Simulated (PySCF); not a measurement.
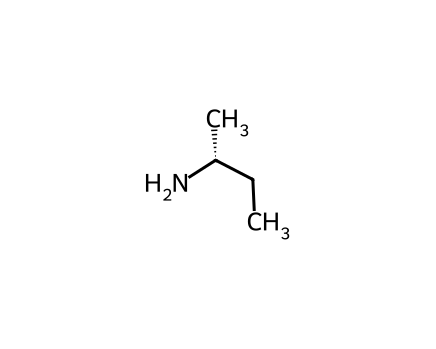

2D structure.

Give its SMILES.

CC[C@@H](C)N

Give the formula, hydrogens included.

C4H11N.

An optimisation with PBE0-D3(BJ)/def2-SVP gave a structure of which point group?

C1.

More results for the same structure follow; atom numbers are the same in all pictures, views and colours differ. The computed structure is the end point of a PBE0-D3(BJ)/def2-SVP optimisation. No frequency run is at hand to confirm it as a minimum.

### Polarisability

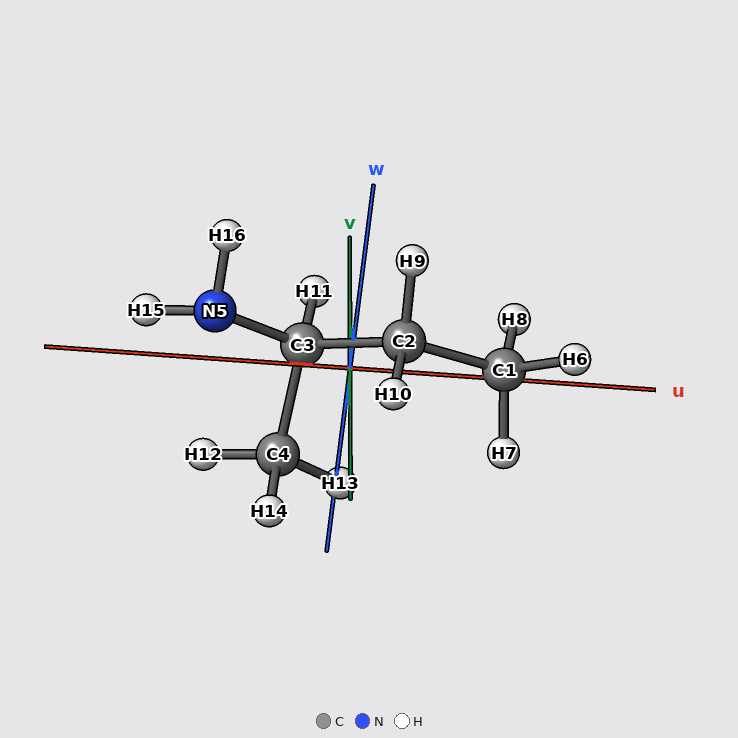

The lines u, v and w are the principal axes of the static dipole polarisability. No frequency run is at hand to confirm it as a minimum. Computed with CAM-B3LYP/def2-SVPD (PySCF 2.14.0).

Along which axis is the molecule most polarisable, and along which least?

Most along u (close to the long direction C1···N5), least along v.

Give the three principal values.

u 66.2, v 55.0, w 60.7 bohr³; mean 60.6, anisotropy 9.7 bohr³.

### Core levels

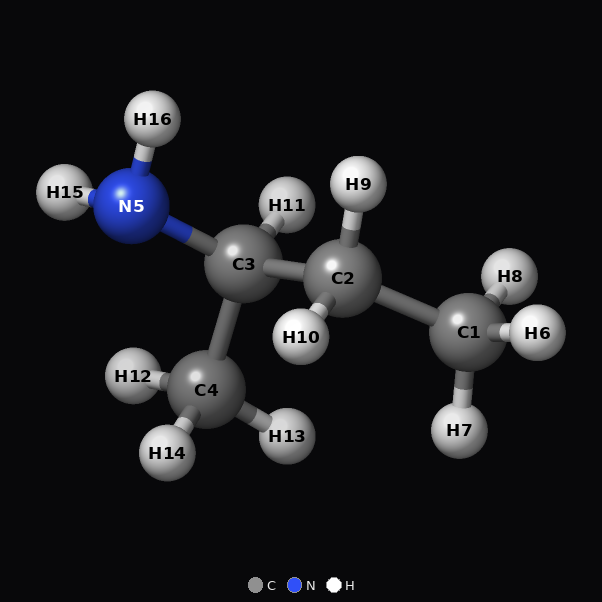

No frequency run is at hand to confirm it as a minimum. Properties computed with delta-SCF UKS SCAN, pcX-2 on the ionised atom, pcseg-1 elsewhere, spin-free X2C (PySCF 2.14.0).

Give the core-electron binding energies (to vacuum) of C1 1s, C2 1s, C3 1s, C4 1s, N5 1s.

```tsv
atom	level	binding energy (eV)
C1	1s	290.5
C2	1s	290.4
C3	1s	291.2
C4	1s	290.4
N5	1s	404.7
```

### Charges

The questions are on Mulliken charges. No frequency run is at hand to confirm it as a minimum. Level of theory: PBE0/pcSseg-1, gas phase (PySCF 2.14.0).

Which atom carries the highest charge (most positive or least negative)?

H16 (0.17 e).

And the lowest?

N5 (−0.42 e).

Give the Mulliken charges atom by atom.

| atom | value (e) |
| --- | --- |
| C1 | −0.29 |
| C2 | −0.23 |
| C3 | −0.16 |
| C4 | −0.24 |
| N5 | −0.42 |
| H6 | 0.12 |
| H7 | 0.12 |
| H8 | 0.11 |
| H9 | 0.11 |
| H10 | 0.12 |
| H11 | 0.09 |
| H12 | 0.11 |
| H13 | 0.11 |
| H14 | 0.12 |
| H15 | 0.16 |
| H16 | 0.17 |

### Spin–spin coupling

No frequency run is at hand to confirm it as a minimum. Method: B3LYP/pcJ-1 indirect spin-spin coupling, non-relativistic, gas phase (PySCF 2.14.0). Isotopes: 13C, 1H, 15N.

Give the spin–spin coupling constants of these pairs, with the number of bonds between them: C3/N5, N5/H15, C4/N5, N5/H11, C1/N5, N5/H14.

```
   pair  bonds apart  J (Hz)
 C3, N5            1    −4.8
N5, H15            1   −64.4
 C4, N5            2    −5.1
N5, H11            2     0.6
 C1, N5            3    −2.8
N5, H14            3    −1.1
```

Mulliken values depend strongly on the basis set and can even reverse the polarity of a bond.

Run times: 5 timed runs behind this (inputs of 16 atoms) needed 12 to 50 s of wall time each (median 42 s), on one thread (processor not recorded). Of these: PBE0/pcSseg-1 NMR shielding, 12 s; B3LYP/pcJ-1 indirect spin-spin coupling, 42 s; PBE0-D3(BJ)/def2-SVP geometry optimisation, 44 s; TDDFT CAM-B3LYP/def2-SVPD, 50 s. The times give a sense of scale, and aren't a controlled comparison.
